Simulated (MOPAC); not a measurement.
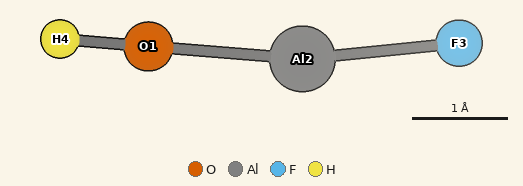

Fig. 1: The structure (ball-and-stick view, seen at a tilt; atoms are numbered from 1 in the order of the input). Sticks mark near contacts.

Energy and gradient calculation of AlHOF

The run: energy and gradient calculation of AlHOF, multiplicity 2, SMILES [OH][Al][F]. Method and program: PM6, unrestricted (MOPAC 23.2.5).

The geometry comes from this level: GFN2-xTB.

**The input (calc.mop)**
```
PM6 BONDS DISP GRADIENTS 1SCF AUX(PRECISION=9) THREADS=1
PM6 gradient
[OH][Al][F]
O     -0.506270 +1     0.699430 +1    -0.520320 +1
Al     0.224220 +1    -0.460130 +1     0.405330 +1
F      1.206280 +1    -1.600630 +1     1.172170 +1
H     -0.924230 +1     1.361330 +1    -1.057170 +1
```

Launched with:
```bash
mopac calc.mop
```

**The program's output**
```
MOPAC v23.2.5
PM6 CALCULATION RESULTS

 *  PM6        - The PM6 Hamiltonian to be used
 *  1SCF       - DO 1 SCF AND THEN STOP
 *  THREADS=1  - MULTI-THREADING NOT USED
 *  AUX        - OUTPUT AUXILIARY INFORMATION
 *  GRADIENTS  - ALL GRADIENTS TO BE PRINTED
 *  DISP       - PRINT DISPERSION AND HYDROGEN BOND ENERGIES
 *  BONDS      - FINAL BOND-ORDER MATRIX TO BE PRINTED
PM6 BONDS DISP GRADIENTS 1SCF AUX(PRECISION=9) THREADS=1
 PM6 gradient
 [OH][Al][F]
   ATOM   CHEMICAL          X               Y               Z
  NUMBER   SYMBOL      (ANGSTROMS)     (ANGSTROMS)     (ANGSTROMS)

     1       O         -0.50627000  *   0.69943000  *  -0.52032000  *
     2      Al          0.22422000  *  -0.46013000  *   0.40533000  *
     3       F          1.20628000  *  -1.60063000  *   1.17217000  *
     4       H         -0.92423000  *   1.36133000  *  -1.05717000  *

          CARTESIAN COORDINATES

    NO.       ATOM           X           Y           Z

     1         O         -0.5063      0.6994     -0.5203
     2        Al          0.2242     -0.4601      0.4053
     3         F          1.2063     -1.6006      1.1722
     4         H         -0.9242      1.3613     -1.0572

           Empirical Formula: H O Al F  =     4 atoms

      MOLECULAR POINT GROUP   :   Cs

          UHF CALCULATION, NO. OF ALPHA ELECTRONS =    9
                           NO. OF BETA  ELECTRONS =    8

 -------------------------------------------------------------------------------
 PM6 BONDS DISP GRADIENTS 1SCF AUX(PRECISION=9) THREADS=1
 PM6 gradient
 [OH][Al][F]

     1SCF WAS SPECIFIED, SO BFGS WAS NOT USED
     SCF FIELD WAS ACHIEVED

                              PM6 CALCULATION

          FINAL HEAT OF FORMATION =        -97.30970 KCAL/MOL =    -407.14379 KJ/MOL

          TOTAL ENERGY            =     -19092.32964 KCAL/MOL = ELECTRONIC ENERGY + CORE-CORE REPULSION
          ENERGY OF ATOMS         =      18995.01994 KCAL/MOL
                              SUM =        -97.30970 KCAL/MOL
          DISPERSION ENERGY       =          0.00000 KCAL/MOL
                              SUM =        -97.30970 KCAL/MOL = FINAL HEAT OF FORMATION

          TOTAL ENERGY            =       -827.92177 EV
          ELECTRONIC ENERGY       =      -1352.53495 EV
          CORE-CORE REPULSION     =        524.61317 EV
          COSMO AREA              =         89.09 SQUARE ANGSTROMS
          COSMO VOLUME            =         73.60 CUBIC ANGSTROMS

          GRADIENT NORM           =         78.04616          =       39.02308 PER ATOM
          IONIZATION POTENTIAL    =          7.155058 EV
          ALPHA SOMO LUMO (EV)    =         -7.155  1.558
          BETA  SOMO LUMO (EV)    =        -12.330 -0.495
          NO. OF ALPHA ELECTRONS  =          9
          NO. OF BETA  ELECTRONS  =          8
          MOLECULAR WEIGHT        =         62.9872         POINT GROUP:  Cs

          MOLECULAR DIMENSIONS (Angstroms)

            Atom       Atom       Distance
            H     4    F     3     4.27577
           Al     2    H     4     0.18291
            F     3    O     1     0.00352

          SCF CALCULATIONS        =          1

          WALL-CLOCK TIME         =      0.008 SECONDS
          COMPUTATION TIME        =      0.009 SECONDS

          LARGEST ATOMIC GRADIENTS

          Atom     Label                     Cartesian Gradients           Cartesian Coordinates       |Gradient|
                                           X          Y          Z        X          Y          Z

             1       O                  19.099    -36.322     30.698   -0.50627    0.69943   -0.52032     51.249
             2      Al                 -10.631     34.687    -33.759    0.22422   -0.46013    0.40533     49.557
             4       H                 -12.992     16.322    -11.368   -0.92423    1.36133   -1.05717     23.758
             3       F                   4.525    -14.687     14.429    1.20628   -1.60063    1.17217     21.080

       FINAL  POINT  AND  DERIVATIVES

   PARAMETER     ATOM    TYPE            VALUE        GRADIENT
      1          1  O    CARTESIAN X    -0.506270     19.099082  KCAL/ANGSTROM
      2          1  O    CARTESIAN Y     0.699430    -36.322394  KCAL/ANGSTROM
      3          1  O    CARTESIAN Z    -0.520320     30.698497  KCAL/ANGSTROM
      4          2 Al    CARTESIAN X     0.224220    -10.631279  KCAL/ANGSTROM
      5          2 Al    CARTESIAN Y    -0.460130     34.687274  KCAL/ANGSTROM
      6          2 Al    CARTESIAN Z     0.405330    -33.758643  KCAL/ANGSTROM
      7          3  F    CARTESIAN X     1.206280      4.524522  KCAL/ANGSTROM
      8          3  F    CARTESIAN Y    -1.600630    -14.687331  KCAL/ANGSTROM
      9          3  F    CARTESIAN Z     1.172170     14.428588  KCAL/ANGSTROM
     10          4  H    CARTESIAN X    -0.924230    -12.992325  KCAL/ANGSTROM
     11          4  H    CARTESIAN Y     1.361330     16.322452  KCAL/ANGSTROM
     12          4  H    CARTESIAN Z    -1.057170    -11.368442  KCAL/ANGSTROM

   ATOM   CHEMICAL          X               Y               Z
  NUMBER   SYMBOL      (ANGSTROMS)     (ANGSTROMS)     (ANGSTROMS)

     1       O         -0.50627000  *   0.69943000  *  -0.52032000  *
     2      Al          0.22422000  *  -0.46013000  *   0.40533000  *
     3       F          1.20628000  *  -1.60063000  *   1.17217000  *
     4       H         -0.92423000  *   1.36133000  *  -1.05717000  *

                             CARTESIAN COORDINATES

   1    O       -0.506270000     0.699430000    -0.520320000
   2   Al        0.224220000    -0.460130000     0.405330000
   3    F        1.206280000    -1.600630000     1.172170000
   4    H       -0.924230000     1.361330000    -1.057170000

           Empirical Formula: H O Al F  =     4 atoms

      MOLECULAR POINT GROUP   :   Cs

          ALPHA EIGENVALUES
 -38.26094 -27.50808 -19.48750 -14.67555 -13.89209 -13.89086 -12.62661 -12.62374
  -7.15506   1.55772   1.64350   3.75024   7.46957  92.38242  92.38259  94.69501
  94.73761  96.11288

           BETA EIGENVALUES
 -37.80732 -27.46196 -18.82643 -14.57200 -14.24226 -14.24109 -12.34954 -12.32987
  -0.49517   2.08459   2.17329   4.31809   7.73754  94.95626  94.95989  96.47282
  96.67700  97.81374

              NET ATOMIC CHARGES AND DIPOLE CONTRIBUTIONS

  ATOM NO.   TYPE          CHARGE      No. of ELECS.   s-Pop       p-Pop       d-Pop
    1          O          -0.760797        6.7608     1.67296     5.08783
    2         Al           0.865105        2.1349     1.24622     0.83752     0.05116
    3          F          -0.456403        7.4564     1.97140     5.48500
    4          H           0.352095        0.6479     0.64790
 DIPOLE           X         Y         Z       TOTAL
 POINT-CHG.    -1.426     1.343    -0.772     2.105
 HYBRID         0.352     0.221    -0.453     0.614
 SUM           -1.074     1.564    -1.224     2.258

          ATOMIC ORBITAL ELECTRON POPULATIONS

     Atom    s        px        py        pz      x^2-y^2     xz        z^2       yz        xy
    1  O   1.67296   1.77120   1.61000   1.70663
    2 Al   1.24622   0.27276   0.31105   0.25371   0.00907   0.00847   0.00761   0.01323   0.01279
    3  F   1.97140   1.83940   1.77692   1.86868
    4  H   0.64790

                    (SZ)    =    0.500000
                    (S**2)  =    0.755457

          ATOMIC ORBITAL SPIN POPULATIONS

    Atom   Total    s     px     py     pz   x^2-y^2  xz     z^2    yz     xy
         Atomic
    1  O  0.0736  0.050  0.002  0.012  0.010
    2 Al  0.6308  0.621  0.018 -0.018  0.008  0.000  0.000 -0.000  0.000  0.000
    3  F  0.1908  0.001  0.073  0.084  0.032
    4  H  0.1049  0.105

          BONDING CONTRIBUTION OF EACH ALPHA M.O.

  0.0652  0.5247  0.6911  0.3122  0.0988  0.1087  0.2080  0.2215  0.2105 -0.2969
 -0.3524 -0.8301 -0.8611 -0.0002 -0.0002 -0.0241 -0.0234 -0.0525

          BONDING CONTRIBUTION OF EACH BETA  M.O.

  0.0714  0.6165  0.9279  0.8126  0.0907  0.0839  0.2208  0.2194 -0.8126 -0.2816
 -0.2922 -0.7820 -0.7805 -0.0002 -0.0002 -0.0229 -0.0233 -0.0477

            (VALENCIES)   BOND ORDERS

     1  O     (1.873)     2 Al 0.986     4  H 0.781     3  F 0.018

     2 Al     (2.370)     1  O 0.986     3  F 0.693     4  H 0.017

     3  F     (0.884)     2 Al 0.693     1  O 0.018

     4  H     (0.876)     1  O 0.781     2 Al 0.017

 *                    *
 * JOB ENDED NORMALLY *
 *                    *

 TOTAL JOB TIME:             0.01 SECONDS

 == MOPAC DONE ==
```

**Summary**

| quantity | value |
| --- | --- |
| outcome | converged |
| total energy | −30.425564 hartree |
| dispersion energy | 0.000000 hartree |
| heat of formation | −97.31 kcal/mol |
| basis functions | 18 |
| largest force | 2.222 eV/Å |
| ⟨S²⟩ | 0.755 |
| dipole moment | 2.26 D |
| hardware | 1 thread of Arm Neoverse V1, 24 GiB of memory available, shared host |
| peak memory | 0.12 GiB |

MOPAC's energies along a path are heats of formation.
